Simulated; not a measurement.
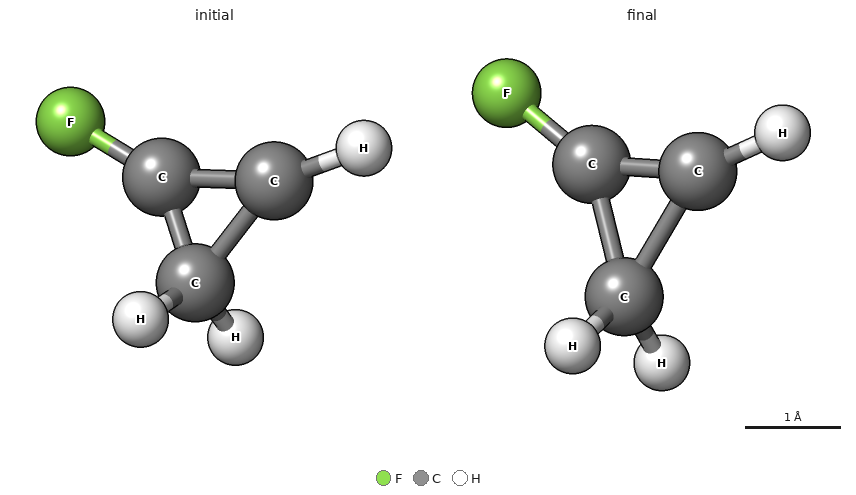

The structure of C3H3F before (left) and after (right) a relaxation, at one scale.

A ball-and-stick model, seen from a free direction.



All numbers below come from RKS PBE-D4/def2-SVP. Set-up: force threshold 0.03 eV/Å; at most 250 steps.

Q: Summarise the run.

A: Over 6 geometry steps the energy falls by 276.6 kJ/mol. Largest force component: 17 eV/Å at the start, 0.0089 eV/Å at the end. The atom that moves furthest after the best rigid fit is the F atom (0.31 Å). Largest moves by element: F 0.31 Å, H 0.28 Å, C 0.15 Å. Among the contacts that change: C–C 1.214 → 1.478 Å, C–C 1.406 → 1.560 Å, C–C 1.377 → 1.302 Å, C–H 1.133 → 1.092 Å. Bond angles that change, for instance: H–C–H 127.6° → 113.1°, C–C–C 62.9° → 50.7°, C–C–C 51.7° → 61.4°. The run took 9.5 s on 2 threads of Intel Xeon Platinum 8259CL @ 2.50GHz, with other jobs on the host.
